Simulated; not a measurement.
# Infrared and Raman lines of SnSe₂

A single layer of SnSe₂ with a hexagonal cell, 3.2 Å from its lowest to its highest nuclei, with a = 3.802 Å in the plane. The modes were computed with PBEsol by linear response (a plane-wave cutoff of 420 eV and 9 × 9 × 1 k-points). Each line is drawn with a width of 10 cm⁻¹, chosen for the plot; the lines are those of transverse modes.

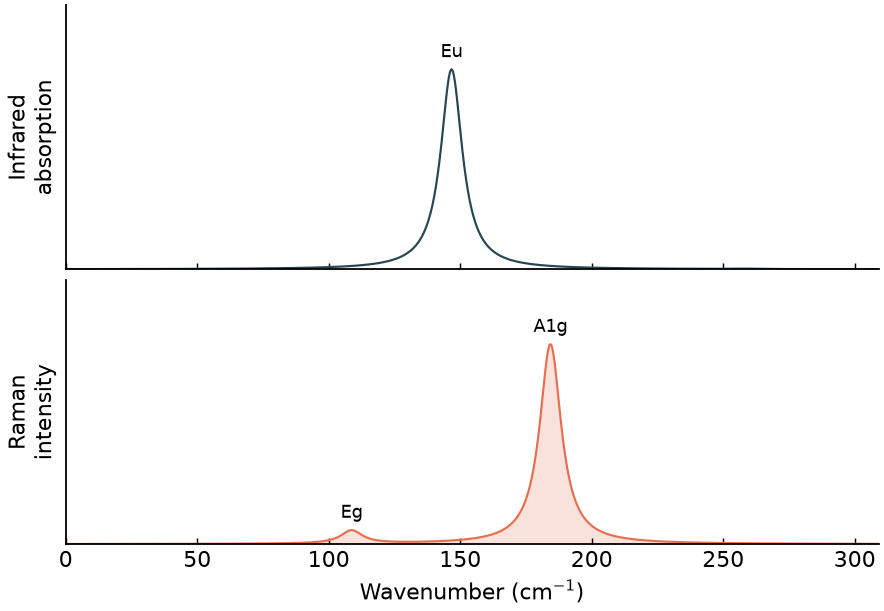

**At which wavenumber is the strongest infrared line?** 146.7 cm⁻¹.

**How many lines does the infrared spectrum show, counting those above 3 % of the strongest?** One, although there are 6 optical modes at the zone centre.

**Is there a mode that shows in both spectra, and what does that say about the crystal?** No. That fits a crystal with a centre of inversion.

| frequency (cm⁻¹) | modes | symmetry | infrared (strongest = 100) | Raman (strongest = 100) |
| --- | --- | --- | --- | --- |
| 108.7 | 2 | Eg | 0 | 6.6 |
| 146.7 | 2 | Eu | 100 | 0 |
| 184.3 | 1 | A1g | 0 | 100 |
| 258.1 | 1 | A2u | 0.2 | 0 |

Away from the zone centre this structure has imaginary frequencies with PBEsol, so it isn't stable at this level.

Cost of the run (DFPT phonons and Raman tensors, PBEsol, SnSe2, 3 atoms, k-mesh 9×9×1, cutoff 420 eV): 11 min of wall time on 8 threads of Arm Neoverse V2, shared host.
